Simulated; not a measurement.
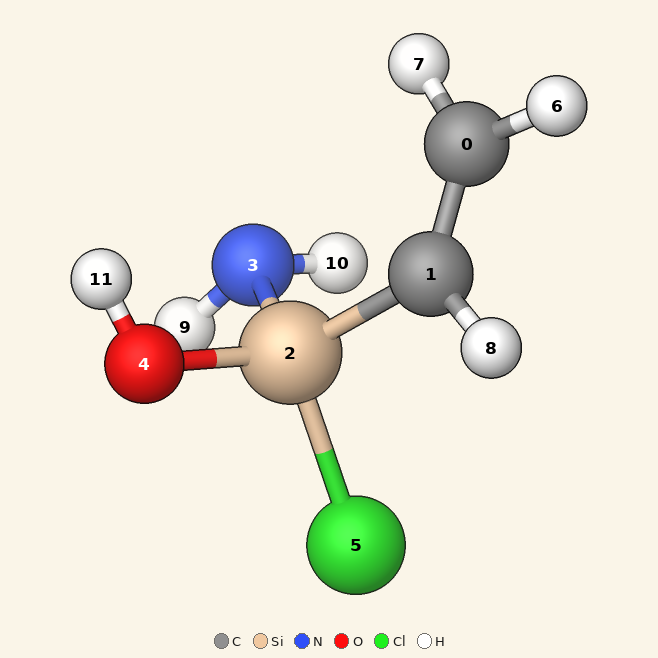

The structure as it stands in the input. Atoms are numbered from 0, in the order of the input.

Input:

```yaml
crystal:
  periodic: [false, false, false]
  atoms:
    - {symbol: C, position_ang: [-0.371900, 1.783200, -0.718100]}
    - {symbol: C, position_ang: [-0.611400, 1.024200, 0.328100]}
    - {symbol: Si, position_ang: [-0.094100, -0.681800, 0.513800]}
    - {symbol: N, position_ang: [1.346800, -1.022200, -0.439200]}
    - {symbol: O, position_ang: [-1.157500, -1.836200, 0.103700]}
    - {symbol: Cl, position_ang: [0.418100, -0.898600, 2.480900]}
    - {symbol: H, position_ang: [-0.777200, 2.847000, -0.725200]}
    - {symbol: H, position_ang: [0.152500, 1.520200, -1.626400]}
    - {symbol: H, position_ang: [-1.149600, 1.430200, 1.226000]}
    - {symbol: H, position_ang: [1.616700, -1.947400, -0.131400]}
    - {symbol: H, position_ang: [2.003700, -0.383100, -0.163600]}
    - {symbol: H, position_ang: [-1.299000, -1.890500, -0.814600]}
basis:
  gaussian: {orbitals: def2-SVP}
hamiltonian: {xc: pbe, dispersion: d4}
relax: {f_tol: 0.03, max_steps: 200}
```

Command:

```sh
dft run in.yaml --threads 2 --pin off --events-out ev --progress --plain --max-ram 22528MiB --backend cpu
```

Result (its end):

```
mean field -26085.30659731 eV, -958.6173361954 hartree, gradient 1.2e-5 eV, S^2 0.000000; 1 other end points of the search recorded, 0 dependent functions left out
the calculation of the forces begins
reference -26085.30663264 eV, -958.6173374938 hartree; 32, 32 occupied and 90, 90 virtual orbitals, 1370 factors
Total energy: -26085.62679582 eV, -958.6291032736 hartree
Atom 0 at    -0.322312     1.795967    -0.698122 Å, force     0.005001     0.003042     0.005531 eV/Å
Atom 1 at    -0.662025     1.033387     0.361875 Å, force    -0.007723    -0.000959    -0.008683 eV/Å
Atom 2 at    -0.053299    -0.715017     0.594073 Å, force    -0.008345     0.020011    -0.011355 eV/Å
Atom 3 at     1.341687    -0.936621    -0.408271 Å, force    -0.015800    -0.008700     0.003749 eV/Å
Atom 4 at    -1.173702    -1.909690     0.238707 Å, force     0.012179    -0.004902     0.011023 eV/Å
Atom 5 at     0.263623    -0.985789     2.641577 Å, force     0.002319    -0.007002    -0.006972 eV/Å
Atom 6 at    -0.695268     2.827359    -0.824811 Å, force    -0.003708     0.003275    -0.000294 eV/Å
Atom 7 at     0.349941     1.417603    -1.488028 Å, force    -0.000063    -0.009131     0.001372 eV/Å
Atom 8 at    -1.341885     1.455244     1.125071 Å, force     0.006768    -0.007033     0.000232 eV/Å
Atom 9 at     1.729082    -1.881841    -0.479712 Å, force     0.003278    -0.004582     0.002668 eV/Å
Atom 10 at     2.100292    -0.253030    -0.335858 Å, force     0.007884     0.007640     0.004550 eV/Å
Atom 11 at    -1.459034    -1.902571    -0.692501 Å, force    -0.001789     0.008342    -0.001820 eV/Å
Dipole moment:     0.207670     0.168228    -0.576280 e Å
```

Cost: the run behind this (12 atoms in its input) took 29 s of wall time on 2 threads of AMD EPYC 7R13. The host was shared with other jobs. The program was a development build.
